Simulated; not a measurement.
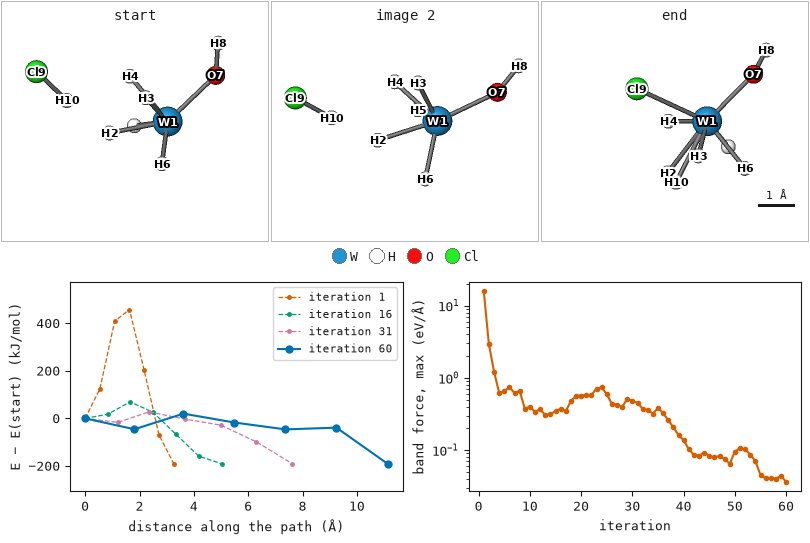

NEB run on WH7OCl. Images are numbered from 0 (start) to 6 (end). The plot follows the band through its iterations. A ball-and-stick model, seen at a tilt.

Theory: RKS PBE/def2-SVP. Set-up: 5 movable images; climbing image; force threshold 0.03 eV/Å; iteration limit 60; starting path by straight interpolation.

**Judge this run.**

The result isn't final. The band hadn't converged when the run stopped after 60 iterations. The largest component of the band force went from 16 to 0.036 eV/Å. The barrier read from it is provisional, though the highest image hardly moved in the last two iterations. The straight starting path can push atoms close together and costs iterations. The first iteration put the highest image at 457.8 kJ/mol. Relative to the start the highest point is image 2 at +19.9 kJ/mol and the end lies at −190.6 kJ/mol, but the profile dips to −46.2 kJ/mol at image 4 on the way, so there may be more than one step; on an unconverged band the side maxima are provisional.

Time and hardware: the PBE/def2-SVP path search behind this (10 atoms in its input) lasted 8.2 min of wall time on 2 threads of Arm Neoverse V2, with a peak memory of 0.14 GiB. The host was shared, and the program was a development build.
